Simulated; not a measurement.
# NiSi₂/CeO₂/CoSi₂, plane by plane

A film of CeO₂ between NiSi₂ and CoSi₂, with empty space beyond the electrodes. The picture shows the structure after relaxing the atoms with PBE.

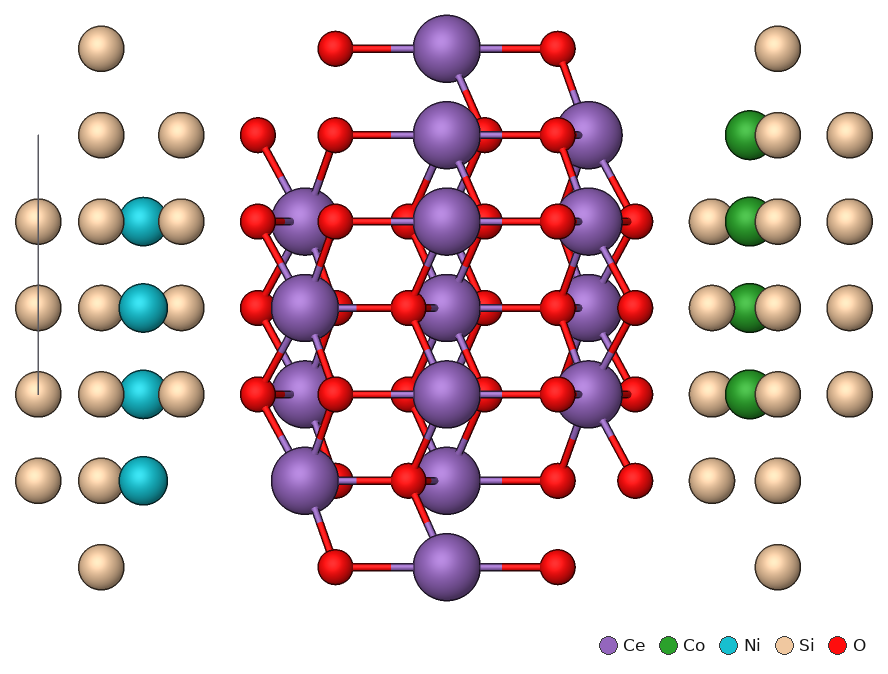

CeO₂ has the fluorite structure here. Left to right the picture shows four planes of NiSi₂, nine planes that each hold Ce or O, and four planes of CoSi₂. From its first to its last plane the CeO₂ film measures 8.38 Å. On both sides the electrode's nearest plane stands 1.70 Å away. To share one net in the plane, the materials are stretched (+) or compressed (−) along the interface: CeO₂ by −0.5 % and CoSi₂ by +1.3 %.

| plane | atoms | distance to the next (Å) |
| --- | --- | --- |
| 1 | 1 Si | 1.40 |
| 2 | 1 Si | 0.93 |
| 3 | 1 Ni | 0.85 |
| 4 | 1 Si | 1.70 |
| 5 | 1 O | 1.05 |
| 6 | 1 Ce | 0.68 |
| 7 | 1 O | 1.62 |
| 8 | 1 O | 0.85 |
| 9 | 1 Ce | 0.84 |
| 10 | 1 O | 1.62 |
| 11 | 1 O | 0.69 |
| 12 | 1 Ce | 1.04 |
| 13 | 1 O | 1.71 |
| 14 | 1 Si | 0.84 |
| 15 | 1 Co | 0.62 |
| 16 | 1 Si | 1.60 |
| 17 | 1 Si |  |

Run time: 33 s on 8 threads of Arm Neoverse V2, shared host (relaxation of atoms, PBE, Ce3CoSi6NiO6, 17 atoms, k-mesh 8×8×1, cutoff 420 eV).
